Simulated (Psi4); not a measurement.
# CH₄ClSi: single-point calculation

System: CH₄ClSi, multiplicity 2, SMILES [CH2][SiH2]Cl.
Method: wB97X-D/6-31G*, UKS (Psi4 1.11).

The geometry comes from this level: PBE0-D4/def2-TZVP.

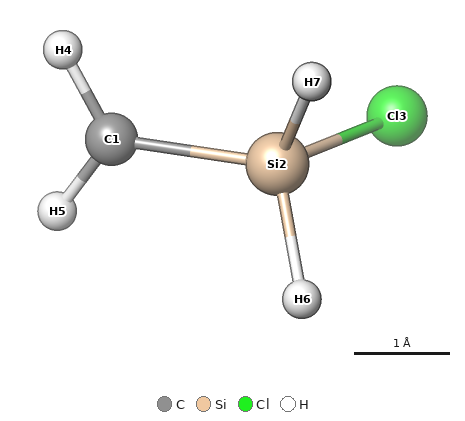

The structure as given in the input (ball-and-stick view, seen at a tilt; atoms are numbered from 1 in the order of the input).

### The input (job.py)
```python
import psi4

psi4.set_memory(1600000000)
psi4.set_num_threads(1)
psi4.set_output_file('ch4clsi.out', False)

molecule = psi4.geometry("""
0 2
C     -0.956100     0.088100    -0.602700
Si     0.657000     0.049300     0.264700
Cl     0.631500    -1.390200     1.747300
H     -1.161100    -0.521500    -1.476700
H     -1.796100     0.671900    -0.240300
H      0.934800     1.344000     0.929100
H      1.751200    -0.309700    -0.667000
units angstrom
symmetry c1
""")

options = {'basis': '6-31G*', 'reference': 'uks', 'scf_type': 'df', 'guess': 'sad'}
psi4.set_options(options)

e_tot = psi4.energy("wb97x-d")
print(f'total energy {e_tot:.8f} hartree = {e_tot * 27.211386:.5f} eV')
```

Hardware: 1 thread of Intel Xeon @ 3.00GHz (Skylake/Cascade Lake), 64 GiB of memory available, shared host.

Launched with:
```bash
python job.py
```

### Output
```
Psi4 1.11 release

   => Loading Basis Set <=

    Name: 6-31G*
    Role: ORBITAL
    Keyword: BASIS

   => WB97X-D: Empirical Dispersion <=

    Chai and Head-Gordon Dispersion Correction

        s6 =       1.000000

         ---------------------------------------------------------
                                   SCF
                              UKS Reference
                        1 Threads,   1525 MiB Core
         ---------------------------------------------------------

  ==> Geometry <==

    Molecular point group: c1
    Full point group: C1

    Geometry (in Angstrom), charge = 0, multiplicity = 2:

       Center              X                  Y                   Z               Mass
    ------------   -----------------  -----------------  -----------------  -----------------
         C           -1.319713712879     0.657673686156    -1.359981537899    12.000000000000
         SI           0.293386287121     0.618873686156    -0.492581537899    27.976926534650
         CL           0.267886287121    -0.820626313844     0.990018462101    34.968852682000
         H           -1.524713712879     0.048073686156    -2.233981537899     1.007825032230
         H           -2.159713712879     1.241473686156    -0.997581537899     1.007825032230
         H            0.571186287121     1.913573686156     0.171818462101     1.007825032230
         H            1.387586287121     0.259873686156    -1.424281537899     1.007825032230

  Running in c1 symmetry.

  Rotational constants: A =      0.56667  B =      0.13358  C =      0.11501 [cm^-1]
  Rotational constants: A =  16988.26535  B =   4004.55830  C =   3447.88020 [MHz]
  Nuclear repulsion =  138.173860660809822

  Charge       = 0
  Multiplicity = 2
  Electrons    = 41
  Nalpha       = 21
  Nbeta        = 20

  ==> Algorithm <==

  SCF Algorithm Type is DF.
  DIIS enabled.
  MOM disabled.
  Fractional occupation disabled.
  Guess Type is SAD.
  Energy threshold   = 1.00e-06
  Density threshold  = 1.00e-06
  Integral threshold = 1.00e-12

  ==> Primary Basis <==

  Basis Set: 6-31G*
    Blend: 6-31G*
    Number of shells: 30
    Number of basis functions: 61
    Number of Cartesian functions: 61
    Spherical Harmonics?: false
    Max angular momentum: 2

  ==> DFT Potential <==

   => LibXC <=

    Version 7.1.2

   => Composite Functional: WB97X-D <=

    wB97X-D Hyb-GGA Exchange-Correlation Functional

    Deriv               =              1
    GGA                 =           TRUE
    Meta                =          FALSE

    Exchange Hybrid     =           TRUE
    MP2 Hybrid          =          FALSE

   => Exchange-Correlation Functionals <=

    1.0000   wB97X-D range-separated functional

   => Exact (HF) Exchange <=

    0.7780            HF,LR [omega = 0.2000]
    0.2220               HF

   => LibXC Density Thresholds  <==

    XC_HYB_GGA_XC_WB97X_D:  1.00E-14

   => Molecular Quadrature <=

    Radial Scheme          =       TREUTLER
    Pruning Scheme         =           NONE
    Nuclear Scheme         =       TREUTLER

    Blocking Scheme        =         OCTREE
    BS radius alpha        =              1
    Pruning alpha          =              1
    Radial Points          =             75
    Spherical Points       =            302
    Total Points           =         151332
    Total Blocks           =           1177
    Max Points             =            256
    Max Functions          =             60
    Weights Tolerance      =       1.00E-15

   => Loading Basis Set <=

    Name: (6-31G* AUX)
    Role: JKFIT
    Keyword: DF_BASIS_SCF

  ==> Integral Setup <==

  DFHelper Memory: AOs need 0.039 GiB; user supplied 0.896 GiB.
  SCF_SUBTYPE=INCORE selected. In-core MEM_DF algorithm will be used.
  Using in-core AOs.

  ==> MemDFJK: Density-Fitted J/K Matrices <==

    J tasked:                   Yes
    K tasked:                   Yes
    wK tasked:                  Yes
    Omega:                2.000E-01
    Memory [MiB]:               917
    Algorithm:                 Core
    Schwarz Cutoff:           1E-12
    Mask sparsity (%):       0.6987
    Fitting Condition:        1E-10

   => Auxiliary Basis Set <=

  Basis Set: (6-31G* AUX)
    Blend: CC-PVDZ-JKFIT
    Number of shells: 132
    Number of basis functions: 441
    Number of Cartesian functions: 441
    Spherical Harmonics?: false
    Max angular momentum: 3

  Cached 100.0% of DFT collocation blocks in 0.221 [GiB].

  Minimum eigenvalue in the overlap matrix is 9.1694431974E-03.
  Reciprocal condition number of the overlap matrix is 1.5740003625E-03.
    Using symmetric orthogonalization.

  ==> Pre-Iterations <==

  SCF Guess: Superposition of Atomic Densities via on-the-fly atomic UHF (no occupation information).

   -------------------------
    Irrep   Nso     Nmo
   -------------------------
     A         61      61
   -------------------------
    Total      61      61
   -------------------------

  ==> Iterations <==

                           Total Energy        Delta E     RMS |[F,P]|

   @DF-UKS iter SAD:  -789.54526920640581   -7.89545e+02   0.00000e+00
   @DF-UKS iter   1:  -790.07475549794458   -5.29486e-01   5.28965e-03 DIIS/ADIIS
   @DF-UKS iter   2:  -790.11205090082376   -3.72954e-02   3.44356e-03 DIIS/ADIIS
   @DF-UKS iter   3:  -790.13544207996563   -2.33912e-02   3.50353e-04 DIIS/ADIIS
   @DF-UKS iter   4:  -790.13595602161024   -5.13942e-04   1.30587e-04 DIIS/ADIIS
   @DF-UKS iter   5:  -790.13603956565612   -8.35440e-05   4.00860e-05 DIIS
   @DF-UKS iter   6:  -790.13604947499016   -9.90933e-06   1.53299e-05 DIIS
   @DF-UKS iter   7:  -790.13605102879455   -1.55380e-06   4.41090e-06 DIIS
   @DF-UKS iter   8:  -790.13605113390133   -1.05107e-07   1.43472e-06 DIIS
   @DF-UKS iter   9:  -790.13605114511449   -1.12132e-08   3.38386e-07 DIIS
  Energy and wave function converged.

  ==> Post-Iterations <==

   Electrons on quadrature grid:
      Nalpha   =   20.9999955723 ; deviation = -4.428e-06
      Nbeta    =   19.9999982414 ; deviation = -1.759e-06
      Ntotal   =   40.9999938138 ; deviation = -6.186e-06

   @Spin Contamination Metric:   3.650812532E-03
   @S^2 Expected:                7.500000000E-01
   @S^2 Observed:                7.536508125E-01
   @S   Expected:                5.000000000E-01
   @S   Observed:                5.000000000E-01

    Orbital Energies [Eh]
    ---------------------

    Alpha Occupied:

       1A   -101.698962     2A    -66.317301     3A    -10.327283
       4A     -9.573196     5A     -7.319569     6A     -7.313166
       7A     -7.312939     8A     -5.431350     9A     -3.777980
      10A     -3.774635    11A     -3.774331    12A     -0.920913
      13A     -0.805181    14A     -0.624868    15A     -0.534785
      16A     -0.475026    17A     -0.469749    18A     -0.458147
      19A     -0.397702    20A     -0.390021    21A     -0.337590

    Alpha Virtual:

      22A      0.099461    23A      0.118587    24A      0.151229
      25A      0.185309    26A      0.221649    27A      0.224726
      28A      0.278952    29A      0.305228    30A      0.326297
      31A      0.380685    32A      0.496617    33A      0.534509
      34A      0.543159    35A      0.609394    36A      0.611461
      37A      0.636790    38A      0.671132    39A      0.715899
      40A      0.755203    41A      0.788414    42A      0.895811
      43A      0.924349    44A      0.954628    45A      0.961637
      46A      0.990893    47A      0.992622    48A      1.033866
      49A      1.040000    50A      1.072428    51A      1.168641
      52A      1.252544    53A      1.392529    54A      1.711757
      55A      1.838991    56A      2.101579    57A      2.238131
      58A      2.319034    59A      3.015906    60A      4.177810
      61A      4.363821

    Beta Occupied:

       1A   -101.698594     2A    -66.317424     3A    -10.316926
       4A     -9.572786     5A     -7.318627     6A     -7.312672
       7A     -7.312659     8A     -5.431510     9A     -3.778036
      10A     -3.774737    11A     -3.774697    12A     -0.918294
      13A     -0.764117    14A     -0.619821    15A     -0.524240
      16A     -0.466608    17A     -0.458847    18A     -0.456398
      19A     -0.391907    20A     -0.389273

    Beta Virtual:

      21A     -0.036936    22A      0.116013    23A      0.128428
      24A      0.151750    25A      0.191367    26A      0.227930
      27A      0.229113    28A      0.282015    29A      0.306017
      30A      0.328019    31A      0.387243    32A      0.499479
      33A      0.536529    34A      0.558099    35A      0.610843
      36A      0.618095    37A      0.643360    38A      0.684067
      39A      0.747282    40A      0.756672    41A      0.796417
      42A      0.905630    43A      0.931884    44A      0.957582
      45A      0.962740    46A      0.996507    47A      1.003363
      48A      1.041722    49A      1.044437    50A      1.084443
      51A      1.172959    52A      1.254424    53A      1.394600
      54A      1.781474    55A      1.903261    56A      2.166276
      57A      2.268210    58A      2.331776    59A      3.017889
      60A      4.226428    61A      4.365654

    Final Occupation by Irrep:
              A
    DOCC [    20 ]
    SOCC [     1 ]
    NA   [    21 ]
    NB   [    20 ]

  @DF-UKS Final Energy:  -790.13605114511449

   => Energetics <=

    Nuclear Repulsion Energy =            138.1738606608098223
    One-Electron Energy =               -1365.2134363938173465
    Two-Electron Energy =                 477.3804778903551096
    DFT Exchange-Correlation Energy =     -40.4751420879795063
    Empirical Dispersion Energy =          -0.0018112144825013
    VV10 Nonlocal Energy =                  0.0000000000000000
    Total Energy =                       -790.1360511451143793

  UHF NO Occupations:
  HONO-2 :   19  A 1.9996969
  HONO-1 :   20  A 1.9988895
  HONO-0 :   21  A 1.0000000
  LUNO+0 :   22  A 0.0011105
  LUNO+1 :   23  A 0.0003031
  LUNO+2 :   24  A 0.0002529
  LUNO+3 :   25  A 0.0001531

Computation Completed

Properties will be evaluated at   0.000000,   0.000000,   0.000000 [a0]

Properties computed using the SCF density matrix

 Multipole Moments:

 ------------------------------------------------------------------------------------
     Multipole            Electronic (a.u.)      Nuclear  (a.u.)        Total (a.u.)
 ------------------------------------------------------------------------------------

 L = 1.  Multiply by 2.5417464519 to convert [e a0] to [Debye]
 Dipole X            :          1.5224492           -1.8565845           -0.3341353
 Dipole Y            :         -3.5196619            4.0111726            0.4915107
 Dipole Z            :          4.4375373           -5.1206722           -0.6831349
 Magnitude           :                                                    0.9054847

 ------------------------------------------------------------------------------------

	total time  =          7 seconds =       0.12 minutes
```

### Results in brief

- outcome: converged
- total energy: −790.136051 hartree
- dispersion energy: −0.001811 hartree
- basis functions: 61
- ⟨S²⟩: 0.754
- dipole moment: 2.30 D
- wall time: 7.8 s
- peak memory: 0.47 GiB
